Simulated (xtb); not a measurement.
**GFN0-xTB run of C3H7NO (SMILES C/N=C/OC)**

Aim: the electronic atomisation energy of C3H7NO at GFN0-xTB, from 5 runs. 

Program for the calculation: xtb 6.7.1.

9 further runs of the same task are left out: 9 set aside as unsound or not needed.

**1. Starting point**

C3H7NO: 12 atoms, total charge 0, spin state singlet. As SMILES, `C/N=C/OC`. Geometry: relaxed at GFN2-xTB. This is one conformer, not always the lowest.

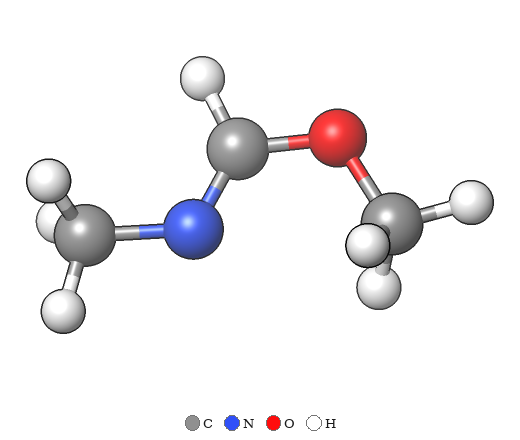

The structure, seen from a chosen angle (carbon grey, nitrogen blue, oxygen red, hydrogen white).

**2. Energy and gradient at GFN0-xTB**

coord reads:

```
$coord
     -3.516912598757      0.674178692221      1.405162551749  c
     -1.152695141499      0.303735680011      0.113478053784  n
      0.737390031090     -0.510641793396      1.299413477815  c
      2.973351776270     -0.897185272189      0.222118408689  o
      3.112756872484     -0.329965078621     -2.392223198425  c
     -3.333306808489      2.022290412268      2.959632364605  h
     -4.864022763958      1.409886867061      0.035432364837  h
     -4.244362670432     -1.098686768857      2.176529858560  h
      0.813640480219     -1.000250935026      3.316582732286  h
      5.036479170091     -0.759688799361     -2.973956488630  h
      1.758012213739     -1.474137555298     -3.445688821120  h
      2.679688336503      1.660464551186     -2.716462406888  h
$end
```

Run with:

```bash
$ xtb --grad --gfn 0 --json --parallel 1 -- coord > coord.out
```

Log:

```text
* xtb version 6.7.1
[...]
          :  # basis functions                  34          :
[...]
          :  # electrons                        30          :
[...]
 Zeroth order Hamiltonian       ...        0 min,  0.000 sec ( 12.562%)
[...]
         ::                     SUMMARY                     ::
         :::::::::::::::::::::::::::::::::::::::::::::::::::::
         :: total energy             -16.466200686885 Eh    ::
         :: gradient norm              0.084014862586 Eh/a0 ::
         :: HOMO-LUMO gap              4.556411400063 eV    ::
         ::.................................................::
         :: H0 energy                -16.548845595791 Eh    ::
         :: repulsion energy           0.204301984534 Eh    ::
         :: electrostat energy        -0.070955683969 Eh    ::
         :: -> Gsolv                   0.000000000000 Eh    ::
         ::    -> Gsasa                0.000000000000 Eh    ::
         ::    -> Gshift               0.000000000000 Eh    ::
         :: dispersion energy         -0.002696823480 Eh    ::
         :: short-range corr.         -0.048004568179 Eh    ::
         :: add. restraining           0.000000000000 Eh    ::
         :: total charge               0.000000000000 e     ::
         :::::::::::::::::::::::::::::::::::::::::::::::::::::
[...]
        15        2.0000           -0.4154805             -11.3058 (HOMO)
        16                         -0.2480354              -6.7494 (LUMO)
[...]
          | TOTAL ENERGY              -16.466200686885 Eh   |
          | GRADIENT NORM               0.084014862586 Eh/α |
          | HOMO-LUMO GAP               4.556411400063 eV   |
           -------------------------------------------------
[...]
```

Standard error:

```text
normal termination of xtb
```

Run time: 0.043 s. Hardware: 1 thread of Intel Xeon Platinum 8259CL at 2.50GHz (Skylake/Cascade Lake), shared host.

**3. The C atom: a single-point energy at GFN0-xTB**

.CHRG reads:

```
0
```

.UHF reads:

```
2
```

in.coord reads:

```
$coord angs
     0.0000000     0.0000000     0.0000000  C
$end
```

Run with:

```bash
$ xtb in.coord --gfn0 --json > out.txt
```

Log:

```text
* xtb version 6.7.1
[...]
          :  # basis functions                   4          :
[...]
          :  # electrons                         4          :
[...]
 Zeroth order Hamiltonian       ...        0 min,  0.000 sec ( 20.004%)
[...]
         ::                     SUMMARY                     ::
         :::::::::::::::::::::::::::::::::::::::::::::::::::::
         :: total energy              -1.879860475670 Eh    ::
         :: gradient norm              0.000000000000 Eh/a0 ::
         :: HOMO-LUMO gap              0.000000000000 eV    ::
         ::.................................................::
         :: H0 energy                 -1.879860475670 Eh    ::
         :: repulsion energy           0.000000000000 Eh    ::
         :: electrostat energy         0.000000000000 Eh    ::
         :: -> Gsolv                   0.000000000000 Eh    ::
         ::    -> Gsasa                0.000000000000 Eh    ::
         ::    -> Gshift               0.000000000000 Eh    ::
         :: dispersion energy          0.000000000000 Eh    ::
         :: short-range corr.          0.000000000000 Eh    ::
         :: add. restraining           0.000000000000 Eh    ::
         :: total charge               0.000000000000 e     ::
         :::::::::::::::::::::::::::::::::::::::::::::::::::::
[...]
         3        0.6667           -0.3600528              -9.7975 (HOMO)
         4        0.6667           -0.3600528              -9.7975 (LUMO)
[...]
          | TOTAL ENERGY               -1.879860475670 Eh   |
          | GRADIENT NORM               0.000000000000 Eh/α |
          | HOMO-LUMO GAP               0.000000000000 eV   |
           -------------------------------------------------
[...]
```

Standard error:

```text
normal termination of xtb
```

It took 0.039 s on 1 thread of Intel Xeon Platinum 8259CL at 2.50GHz (Skylake/Cascade Lake), shared host.

**4. The H atom: a single-point energy at GFN0-xTB**

.CHRG is that of step 3.

.UHF reads:

```
1
```

coord reads:

```
$coord
      0.000000000000      0.000000000000      0.000000000000  h
$end
```

Run the same way, it converges to -0.43814 Eh (log not shown).

**5. The N atom: the energy at GFN0-xTB**

geom.xyz reads:

```xyz
1
start
N      0.000000     0.000000     0.000000
```

Run the same way, it converges to -2.65700 Eh (log not shown).

**6. The O atom: a single-point energy at GFN0-xTB**

xtb.inp reads:

```
$chrg 0
$spin 2
$end
```

coord reads:

```
$coord
      0.000000000000      0.000000000000      0.000000000000  o
$end
```

Run with:

```bash
$ xtb coord --sp --json -I xtb.inp --gfn 0 --parallel 1 > coord.out 2> xtb.err
```

Log:

```text
* xtb version 6.7.1
[...]
          :  # basis functions                   4          :
[...]
          :  # electrons                         6          :
[...]
 Zeroth order Hamiltonian       ...        0 min,  0.000 sec ( 18.507%)
[...]
         ::                     SUMMARY                     ::
         :::::::::::::::::::::::::::::::::::::::::::::::::::::
         :: total energy              -3.060335726782 Eh    ::
         :: gradient norm              0.000000000000 Eh/a0 ::
         :: HOMO-LUMO gap              0.000000000000 eV    ::
         ::.................................................::
         :: H0 energy                 -3.060335726782 Eh    ::
         :: repulsion energy           0.000000000000 Eh    ::
         :: electrostat energy         0.000000000000 Eh    ::
         :: -> Gsolv                   0.000000000000 Eh    ::
         ::    -> Gsasa                0.000000000000 Eh    ::
         ::    -> Gshift               0.000000000000 Eh    ::
         :: dispersion energy          0.000000000000 Eh    ::
         :: short-range corr.          0.000000000000 Eh    ::
         :: add. restraining           0.000000000000 Eh    ::
         :: total charge               0.000000000000 e     ::
         :::::::::::::::::::::::::::::::::::::::::::::::::::::
[...]
         4        1.3333           -0.4351133             -11.8400 (HOMO)
      -------------------------------------------------------------
[...]
          | TOTAL ENERGY               -3.060335726782 Eh   |
          | GRADIENT NORM               0.000000000000 Eh/α |
          | HOMO-LUMO GAP              11.840036300000 eV   |
           -------------------------------------------------
[...]
```

Standard error:

```text
normal termination of xtb
```

Run time: 0.038 s. Hardware: 1 thread of Intel Xeon Platinum 8259CL at 2.50GHz (Skylake/Cascade Lake), shared host.

**7. What came out**

Level: GFN0-xTB.

| quantity | value |
| --- | --- |
| molecule: total energy | -16.46620 Eh |
| molecule: dipole moment | 3.02 D |
| molecule: HOMO energy | -11.31 eV |
| molecule: LUMO energy | -6.75 eV |
| molecule: HOMO–LUMO gap | 4.56 eV |
| molecule: dispersion energy | -7.08 kJ/mol |
| molecule: largest force on an atom | 3.398 eV/Å |
| molecule: mean polarisability (D4 model) | 52.5 bohr³ |
| C atom: total energy | -1.87986 Eh |
| C atom: dipole moment | 0.00 D |
| C atom: HOMO energy (partly filled) | -9.80 eV |
| C atom: LUMO energy | -9.80 eV |
| C atom: mean polarisability (D4 model) | 12.3 bohr³ |
| H atom: total energy | -0.43814 Eh |
| H atom: dipole moment | 0.00 D |
| H atom: HOMO energy (partly filled) | -11.92 eV |
| H atom: mean polarisability (D4 model) | 5.0 bohr³ |
| N atom: total energy | -2.65700 Eh |
| N atom: dipole moment | 0.00 D |
| N atom: HOMO energy (partly filled) | -11.54 eV |
| N atom: mean polarisability (D4 model) | 7.5 bohr³ |
| O atom: total energy | -3.06034 Eh |
| O atom: dipole moment | 0.00 D |
| O atom: HOMO energy (partly filled) | -11.84 eV |
| O atom: mean polarisability (D4 model) | 5.2 bohr³ |
| electronic atomisation energy | 55.574 eV |

In words: The method runs without spin polarisation, so open shells lack the exchange term that lowers high spin: such energies come out too high. The largest force (molecule) is 3.40 eV/Å: the shape isn't a stationary point for this species at this level. Taking the molecule apart into free atoms costs 55.57 eV (5362 kJ/mol), before zero-point energy and without spin-orbit coupling. Tight-binding and semi-empirical models aren't fitted to free atoms, so this value can be far from the true one.
